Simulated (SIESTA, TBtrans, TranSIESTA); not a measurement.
## 7 atomic layers of Ge(001), Ge-terminated, between Pt(100) leads (relaxed at zero bias, lead layers held): electron transport

Which level of theory is enough for the transmission of 7 atomic layers of Ge(001), Ge-terminated, between Pt(100) leads (relaxed at zero bias, lead layers held)? The current runs along the third cell vector; the first and last atoms are layers of the leads.

Calculated with SIESTA 5.4.2, TranSIESTA 5.4.2 and TBtrans 5.4.2; PBE, numerical atomic orbitals (DZP), PseudoDojo norm-conserving files converted to PSML; other levels are named step by step, in the first sound run; inputs show where later runs differ.

## (1) The starting structure

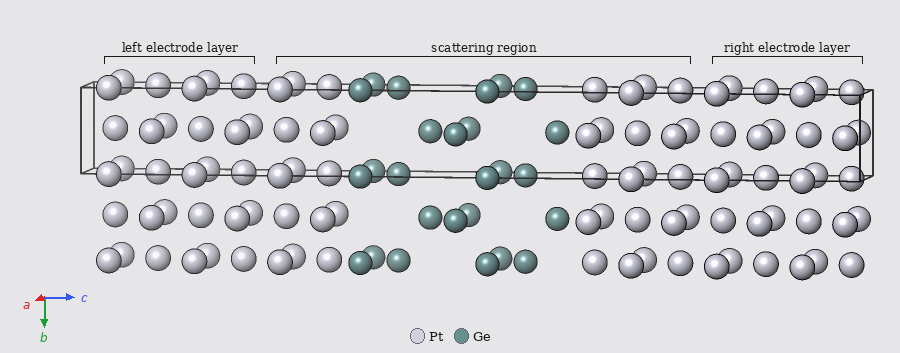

The cell as given, from the side, with the c axis across the page (platinum light grey, germanium teal). 1×2×1 cells are drawn. Some periodic images of atoms are drawn too.

The cell holds 33 atoms: 26 Pt and 7 Ge. Its edges and angles: a = 3.970 Å, b = 3.970 Å, c = 36.138 Å, α = 90.0°, β = 90.0°, γ = 90.0°. Regions: left electrode layer, 8 atoms (8 Pt); scattering region, 17 atoms (10 Pt and 7 Ge); right electrode layer, 8 atoms (8 Pt). The structure's axis is c.

## (2) Relaxation with the leads held

Contact distances set the coupling to the leads, so they are relaxed before any transport step; the lead layers are held so that they stay copies of the electrode cell.

RELAX.fdf

```
SystemLabel RELAX
NumberOfAtoms 33
NumberOfSpecies 2
%block ChemicalSpeciesLabel
  1 78 Pt
  2 32 Ge
%endblock ChemicalSpeciesLabel
LatticeConstant 1.0 Ang
%block LatticeVectors
  3.970000 0.000000 0.000000
  0.000000 3.970000 0.000000
  0.000000 0.000000 36.137542
%endblock LatticeVectors
AtomicCoordinatesFormat Ang
%block AtomicCoordinatesAndAtomicSpecies
  0.000000 0.000000 0.992500 1
  1.985000 1.985000 0.992500 1
  1.985000 0.000000 2.977500 1
  0.000000 1.985000 2.977500 1
  0.000000 0.000000 4.962500 1
  1.985000 1.985000 4.962500 1
  1.985000 0.000000 6.947500 1
  0.000000 1.985000 6.947500 1
  0.000000 0.000000 8.932500 1
  1.985000 1.985000 8.932500 1
  1.985000 0.000000 10.917500 1
  0.000000 1.985000 10.917500 1
  0.000000 0.000000 12.658010 2
  1.985000 0.000000 14.130764 2
  1.985000 1.985000 15.603517 2
  0.000000 1.985000 17.076271 2
  0.000000 0.000000 18.549025 2
  1.985000 0.000000 20.021779 2
  1.985000 1.985000 21.494532 2
  1.985000 0.000000 23.235042 1
  0.000000 1.985000 23.235042 1
  0.000000 0.000000 25.220042 1
  1.985000 1.985000 25.220042 1
  1.985000 0.000000 27.205042 1
  0.000000 1.985000 27.205042 1
  0.000000 0.000000 29.190042 1
  1.985000 1.985000 29.190042 1
  1.985000 0.000000 31.175042 1
  0.000000 1.985000 31.175042 1
  0.000000 0.000000 33.160042 1
  1.985000 1.985000 33.160042 1
  1.985000 0.000000 35.145042 1
  0.000000 1.985000 35.145042 1
%endblock AtomicCoordinatesAndAtomicSpecies
XC.Functional GGA
XC.Authors PBE
PAO.BasisSize DZP
PAO.EnergyShift 0.01 Ry
PAO.SplitNorm 0.15
Mesh.Cutoff 250 Ry
ElectronicTemperature 800 K
Spin non-polarized
MaxSCFIterations 70
SCF.MustConverge true
SCF.DM.Tolerance 0.001
SCF.H.Tolerance 0.01 eV
SCF.Mixer.Method Pulay
SCF.Mixer.Weight 0.05
SCF.Mixer.History 10
WriteMullikenPop 1
%block kgrid.MonkhorstPack
  5 0 0 0.0
  0 5 0 0.0
  0 0 1 0.0
%endblock kgrid.MonkhorstPack
Diag.ParallelOverK true
MD.TypeOfRun Broyden
MD.Steps 16
MD.MaxForceTol 0.08 eV/Ang
MD.MaxDispl 0.15 Ang
Geometry.Must.Converge false
WriteForces true
WriteMDXmol true
%block Geometry.Constraints
  atom [1 -- 8]
  atom [26 -- 33]
%endblock Geometry.Constraints
```

On the command line:

```
> OMP_NUM_THREADS=1 mpirun -n 4 siesta RELAX.fdf > relax.out
```

Log:

```text
[set-up: chosen lines alone; mixer, timer, moment and ruler lines and repeats of a warning are left out throughout]
                           *  WELCOME TO SIESTA  *
reinit: Reading from file RELAX.fdf
reinit: System Label: RELAX
Semicore shell(s) with  8 electrons included in the valence for Pt
Semicore shell(s) with 10 electrons included in the valence for Ge
%block PAO.Basis                 # Define Basis set
# WARNING: This information might be incomplete!
Pt                    5                    # Species label, number of l-shells
 n=5   0   1                         # n, l, Nzeta
   2.496
   1.000
 n=6   0   2                         # n, l, Nzeta
   6.393      4.658
   1.000      1.000
 n=5   1   1                         # n, l, Nzeta
   2.949
   1.000
 n=6   1   1                         # n, l, Nzeta
   6.393
   1.000
 n=5   2   2                         # n, l, Nzeta
   4.859      3.270
   1.000      1.000
Ge                    4                    # Species label, number of l-shells
 n=4   0   2                         # n, l, Nzeta
   5.264      3.748
   1.000      1.000
 n=4   1   2                         # n, l, Nzeta
   6.996      5.083
   1.000      1.000
 n=3   2   1                         # n, l, Nzeta
   2.782
   1.000
 n=4   2   1                         # n, l, Nzeta
   6.996
   1.000
%endblock PAO.Basis
siesta: System type = bulk
initatomlists: Number of atoms, orbitals, and projectors:     33   620   958
redata: Spin configuration                          = none
redata: Mesh Cutoff                                 =   250.0000 Ry
redata: Max. number of SCF Iter                     =       70
Total number of electrons:   566.000000
siesta: k-grid: Number of k-points = 13
  [ 1 -- 8 ]
  [ 26 -- 33 ]
                        Begin Broyden opt. move =      0
Attempting to read DM from file... Failed...
InitMesh: MESH = 40 x 40 x 360 = 576000
InitMesh: Mesh cutoff (required, used) =   250.000   274.277 Ry
[...]
iscf     Eharris(eV)        E_KS(eV)     FreeEng(eV)     dDmax    Ef(eV) dHmax(eV)
   scf:    1  -101455.644211  -106734.398708  -106735.089661  1.000382  0.195150351.590643
   scf:    2   137555.844946   -35283.405999   -35283.531458 23.602918 -0.208253**********
   scf:    3  -104627.163329  -108618.224052  -108618.643198 23.721901 -1.238480127.957869
   scf:    4  -106242.418096  -108587.452584  -108587.997945  0.668412 -1.076106197.871966
   scf:    5  -109476.895261  -109314.089712  -109314.852711  0.254606 -1.175915 30.452069
   scf:    6  -109298.163698  -109310.043279  -109310.818195  0.082854 -1.233472 34.367933
   scf:    7  -109306.250816  -109314.588390  -109315.365864  0.034067 -1.244249 33.455990
   scf:    8  -106559.189186  -108497.161350  -108497.685224  0.533894 -1.672687228.385226
   scf:    9  -109566.087710  -109325.901631  -109326.678397  0.257371 -1.919789 43.491368
   scf:   10  -109372.796376  -109360.260767  -109361.039978  0.067803 -2.038864 17.474458
   scf:   11  -107920.380292  -108904.385459  -108905.042624  0.283045 -2.607866116.183905
   scf:   12  -109193.771718  -109308.996078  -109309.701510  0.310612 -2.431166 44.812674
[... 98 or more further cycles, with the geometry moves between them ...]
   scf:    5  -109340.117627  -109314.603050  -109315.343025  0.030233 -2.587113 52.133191
   scf:    6  -109376.110166  -109349.675919  -109350.427048  0.024717 -2.585813 31.034112
   scf:    7  -109370.160082  -109361.093853  -109361.849365  0.016749 -2.584394 20.769887
   scf:    8  -109369.708782  -109365.845412  -109366.602884  0.009261 -2.583640 14.143612
   scf:    9  -109371.419255  -109369.678303  -109370.438033  0.013770 -2.583298  4.084167
   scf:   10  -109369.820801  -109369.751975  -109370.511689  0.001067 -2.583502  3.694129
   scf:   11  -109370.078096  -109369.938889  -109370.698741  0.002675 -2.583597  2.251556
   scf:   12  -109369.974881  -109370.036375  -109370.796673  0.004124 -2.582938  0.621210
   scf:   13  -109370.045110  -109370.043013  -109370.803187  0.001198 -2.583129  0.110008
   scf:   14  -109370.043148  -109370.043256  -109370.803391  0.000481 -2.583012  0.031102
   scf:   15  -109370.043233  -109370.043280  -109370.803438  0.000324 -2.582790  0.015120
   scf:   16  -109370.043286  -109370.043287  -109370.803445  0.000190 -2.582713  0.004664
SCF Convergence by DM+H criterion
max |DM_out - DM_in|         :     0.0001903041
max |H_out - H_in|      (eV) :     0.0046640090
SCF cycle converged after 16 iterations
[...]
siesta: E_KS(eV) =          -109370.0433
[...]
Max    0.065940    constrained
[...]
outcoor: Relaxed atomic coordinates (Ang):
[...]
siesta: Final energy (eV):
siesta:  Band Struct. =  -17545.609183
siesta:       Kinetic =   39137.063602
siesta:       Hartree =   91357.297108
siesta:         Edftu =       0.000000
siesta:       Eso     =       0.000000
siesta:    Ext. field =       0.000000
siesta:         Exch. =  -19725.616982
siesta:         Corr. =   -1239.234975
siesta:     Bulk bias =       0.000000
siesta:   Exch.-corr. =  -20964.851957
siesta:  Ion-electron = -224573.321748
siesta:       Ion-ion =    5673.769707
siesta:       Ekinion =       0.000000
siesta: D3 dispersion =       0.000000
siesta:         Total = -109370.043287
siesta:         Fermi =      -2.582713
[...]
WARNING: BASIS_ENTHALPY and BASIS_HARRIS_ENTHALPY files are deprecated. They will be removed in future releases.
[...]
Job completed
Job completed
```

It took 11 min on 4 MPI ranks of Arm Neoverse V1, shared host; peak memory 1.3 GiB.

Relaxation path:

```
step  energy less that of the first step (eV)
   1                                   0.0000
   2                                  -0.1660
   3                                  -0.3473
   4                                  -0.3569
   5                                  -0.3688
```

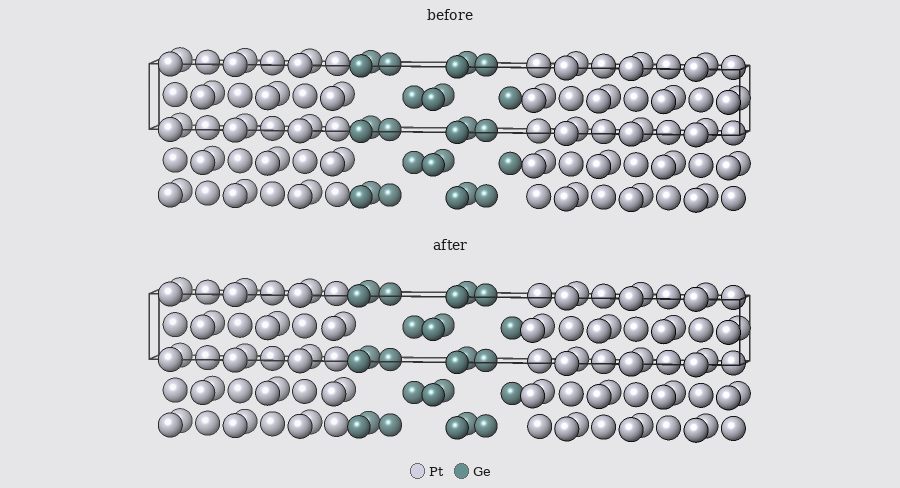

The structure before and after the relaxation, drawn at the same scale.

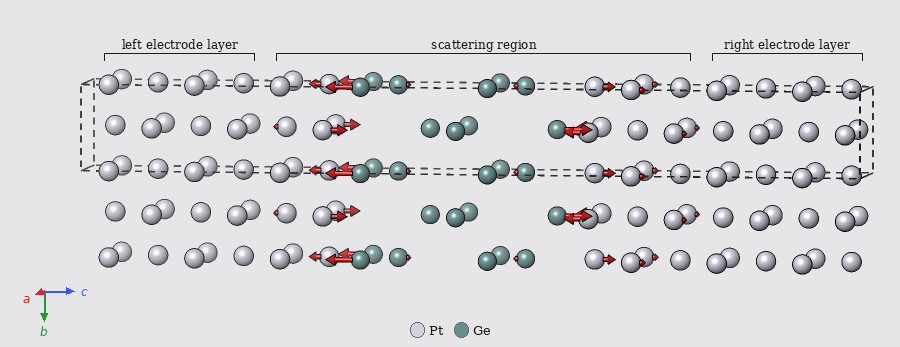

Displacements in the relaxation, exaggerated; the longest in the cell stands for 0.13 Å. 1×2×1 cells are drawn. Some periodic images of atoms are drawn too.

The atoms that moved most (Å):

```
atom     dx     dy      dz  length
Ge19  0.000  0.000   0.127   0.127
Ge13  0.000  0.000  -0.126   0.126
Pt12  0.000  0.000   0.077   0.077
Pt21  0.000  0.000  -0.077   0.077
Pt20  0.000  0.000   0.059   0.059
Pt11  0.000  0.000  -0.058   0.058
Pt22  0.000  0.000   0.030   0.030
Pt10  0.000  0.000  -0.024   0.024
```

The relaxed structure:

```xyz
33
Lattice="3.9700 0.0000 0.0000 0.0000 3.9700 0.0000 0.0000 0.0000 36.1375" Properties=species:S:1:pos:R:3 pbc="T T T"
Pt    0.0000    0.0000    0.9925
Pt    1.9850    1.9850    0.9925
Pt    1.9850    0.0000    2.9775
Pt    0.0000    1.9850    2.9775
Pt    0.0000    0.0000    4.9625
Pt    1.9850    1.9850    4.9625
Pt    1.9850    0.0000    6.9475
Pt    0.0000    1.9850    6.9475
Pt    0.0000    0.0000    8.9319
Pt    1.9850    1.9850    8.9085
Pt    1.9850    0.0000   10.8599
Pt    0.0000    1.9850   10.9949
Ge    0.0000    0.0000   12.5320
Ge    1.9850    0.0000   14.1543
Ge    1.9850    1.9850   15.6094
Ge    0.0000    1.9850   17.0764
Ge    0.0000    0.0000   18.5438
Ge    1.9850    0.0000   19.9999
Ge    1.9850    1.9850   21.6212
Pt    1.9850    0.0000   23.2943
Pt    0.0000    1.9850   23.1585
Pt    0.0000    0.0000   25.2505
Pt    1.9850    1.9850   25.2243
Pt    1.9850    0.0000   27.2022
Pt    0.0000    1.9850   27.2285
Pt    0.0000    0.0000   29.1900
Pt    1.9850    1.9850   29.1900
Pt    1.9850    0.0000   31.1750
Pt    0.0000    1.9850   31.1750
Pt    0.0000    0.0000   33.1600
Pt    1.9850    1.9850   33.1600
Pt    1.9850    0.0000   35.1450
Pt    0.0000    1.9850   35.1450
```

This step gave:

```
free energy                            : -109370.8034 eV
Fermi energy                           : -2.583 eV
orbitals                               : 620
largest force component on a free atom : 0.06594 eV/Å
geometry steps                         : 6
```

The path lists 5 of the run's 6 geometries; the energy of the last one is missing from the table. From the first geometry to the last the energy changes by -0.374 eV.

## (3) Bulk run of the lead

This step: PBE, numerical atomic orbitals (DZP), PseudoDojo norm-conserving files converted to PSML; periodic bulk run (SIESTA 5.4.2).

System of this step: principal layer of the lead. It takes space group Fm-3m (No. 225, cubic). Conventional cell: a = 3.970 Å, b = 3.970 Å, c = 3.970 Å, α = 90.00°, β = 90.00°, γ = 90.00°. Pt has 12 Pt at 2.81 Å nearest.

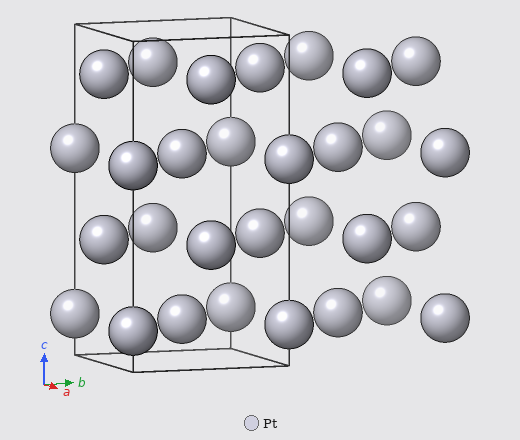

The cell of this step (platinum light grey). 1×2×1 cells are drawn. Some periodic images of atoms are drawn too.

First the electrode alone: a periodic run of one principal layer, saved for the self-energies. Its Fermi level is the reference for all that follows.

ELEC.fdf

```
SystemLabel ELEC
NumberOfAtoms 8
NumberOfSpecies 2
%block ChemicalSpeciesLabel
  1 78 Pt
  2 32 Ge
%endblock ChemicalSpeciesLabel
LatticeConstant 1.0 Ang
%block LatticeVectors
  3.970000 0.000000 0.000000
  0.000000 3.970000 0.000000
  0.000000 0.000000 7.940000
%endblock LatticeVectors
AtomicCoordinatesFormat Ang
%block AtomicCoordinatesAndAtomicSpecies
  0.000000 0.000000 0.992500 1
  1.985000 1.985000 0.992500 1
  1.985000 0.000000 2.977500 1
  0.000000 1.985000 2.977500 1
  0.000000 0.000000 4.962500 1
  1.985000 1.985000 4.962500 1
  1.985000 0.000000 6.947500 1
  0.000000 1.985000 6.947500 1
%endblock AtomicCoordinatesAndAtomicSpecies
XC.Functional GGA
XC.Authors PBE
PAO.BasisSize DZP
PAO.EnergyShift 0.01 Ry
PAO.SplitNorm 0.15
Mesh.Cutoff 300 Ry
ElectronicTemperature 300 K
Spin non-polarized
MaxSCFIterations 200
SCF.MustConverge true
SCF.DM.Tolerance 0.0001
SCF.H.Tolerance 0.001 eV
SCF.Mixer.Method Pulay
SCF.Mixer.Weight 0.05
SCF.Mixer.History 10
WriteMullikenPop 1
%block kgrid.MonkhorstPack
  8 0 0 0.0
  0 8 0 0.0
  0 0 12 0.0
%endblock kgrid.MonkhorstPack
Diag.ParallelOverK true
TS.HS.Save true
TS.DE.Save true
```

On the command line:

```
> OMP_NUM_THREADS=1 mpirun -n 4 siesta ELEC.fdf > dzp.lead.out
```

Log:

```text
[set-up: chosen lines alone; mixer, timer, moment and ruler lines and repeats of a warning are left out throughout]
                           *  WELCOME TO SIESTA  *
reinit: Reading from file ELEC.fdf
reinit: System Label: ELEC
Semicore shell(s) with  8 electrons included in the valence for Pt
Semicore shell(s) with 10 electrons included in the valence for Ge
%block PAO.Basis                 # Define Basis set
# WARNING: This information might be incomplete!
Pt                    5                    # Species label, number of l-shells
 n=5   0   1                         # n, l, Nzeta
   2.496
   1.000
 n=6   0   2                         # n, l, Nzeta
   6.393      4.658
   1.000      1.000
 n=5   1   1                         # n, l, Nzeta
   2.949
   1.000
 n=6   1   1                         # n, l, Nzeta
   6.393
   1.000
 n=5   2   2                         # n, l, Nzeta
   4.859      3.270
   1.000      1.000
Ge                    4                    # Species label, number of l-shells
 n=4   0   2                         # n, l, Nzeta
   5.264      3.748
   1.000      1.000
 n=4   1   2                         # n, l, Nzeta
   6.996      5.083
   1.000      1.000
 n=3   2   1                         # n, l, Nzeta
   2.782
   1.000
 n=4   2   1                         # n, l, Nzeta
   6.996
   1.000
%endblock PAO.Basis
siesta: System type = bulk
initatomlists: Number of atoms, orbitals, and projectors:      8   152   256
redata: Spin configuration                          = none
redata: Mesh Cutoff                                 =   300.0000 Ry
redata: Max. number of SCF Iter                     =      200
Total number of electrons:   144.000000
siesta: k-grid: Number of k-points = 424
Attempting to read DM from file... Failed...
InitMesh: MESH = 48 x 48 x 90 = 207360
InitMesh: Mesh cutoff (required, used) =   300.000   355.096 Ry
[...]
iscf     Eharris(eV)        E_KS(eV)     FreeEng(eV)     dDmax    Ef(eV) dHmax(eV)
   scf:    1   -28371.127373   -28402.120645   -28402.149347  1.024533  0.466691  9.488851
   scf:    2   -28409.007988   -28405.614736   -28405.644278  0.077536  0.211273  8.510720
   scf:    3   -28426.274392   -28419.865586   -28419.902505  0.588561 -2.044163  0.101860
   scf:    4   -28419.871325   -28419.872344   -28419.909075  0.014690 -1.982768  0.155258
   scf:    5   -28419.874592   -28419.873744   -28419.911260  0.011533 -2.054573  0.011317
   scf:    6   -28419.873745   -28419.873745   -28419.911264  0.000118 -2.055221  0.009503
   scf:    7   -28419.873738   -28419.873744   -28419.911273  0.000676 -2.060501  0.000355
mix: Pulay -- inversion failed, > SVD [rank/size] 3 / 6
   scf:    8   -28419.873744   -28419.873744   -28419.911273  0.000019 -2.060435  0.000077
SCF Convergence by DM+H criterion
max |DM_out - DM_in|         :     0.0000192685
max |H_out - H_in|      (eV) :     0.0000774598
SCF cycle converged after 8 iterations
[...]
siesta: E_KS(eV) =           -28419.8737
[...]
Max    0.005025    constrained
[...]
siesta: Final energy (eV):
siesta:  Band Struct. =   -4672.665857
siesta:       Kinetic =    8100.713363
siesta:       Hartree =    4254.473955
siesta:         Edftu =       0.000000
siesta:       Eso     =       0.000000
siesta:    Ext. field =       0.000000
siesta:         Exch. =   -4855.865259
siesta:         Corr. =    -313.940213
siesta:     Bulk bias =       0.000000
siesta:   Exch.-corr. =   -5169.805471
siesta:  Ion-electron =  -17576.542011
siesta:       Ion-ion =  -18028.713579
siesta:       Ekinion =       0.000000
siesta: D3 dispersion =       0.000000
siesta:         Total =  -28419.873744
siesta:         Fermi =      -2.060435
[...]
WARNING: BASIS_ENTHALPY and BASIS_HARRIS_ENTHALPY files are deprecated. They will be removed in future releases.
[...]
Mulliken Atomic Populations:
Atom #   charge [q] valence [e]  Species
     1     0.000000   18.000000  Pt
     2    -0.000000   18.000000  Pt
     3     0.000000   18.000000  Pt
     4    -0.000000   18.000000  Pt
     5     0.000000   18.000000  Pt
     6    -0.000000   18.000000  Pt
     7     0.000000   18.000000  Pt
     8    -0.000000   18.000000  Pt
--------------------
 Total     0.000000
[...]
Job completed
Job completed
```

Elapsed: 24 s, on 4 MPI ranks; peak memory 0.79 GiB.

Numbers from this step:

```yaml
free_energy: -28419.9113 eV
fermi_energy: -2.060 eV
orbitals: 152
largest_coupling_past_the_next_principal_layer: 0 eV
```

SIESTA lists orbital radii in bohr. The longest on the lead's atoms, 6.39 bohr, is 3.38 Å, so two such orbitals overlap up to 6.77 Å; the nearest atoms of layers two apart are 10.12 Å apart. The projectors of the pseudopotentials let the Hamiltonian reach a little farther than the overlap.

A principal layer may touch only the next one. The stored Hamiltonian has no element past the next layer.

(Part 1 of 4 ends here.)

[Logs are printed without paths, hosts, clocks, repeated set-up lines and the standing remarks that a program may print on its own settings, such as how far it seeks lower states.]

[Hosts, paths, dates, database ids (printed as entryN), source tags and the programs' standing remarks are cut or masked in the printed files.]

[The hand estimate by Mott's formula is printed only where it lies within 25 % of the full integral.]
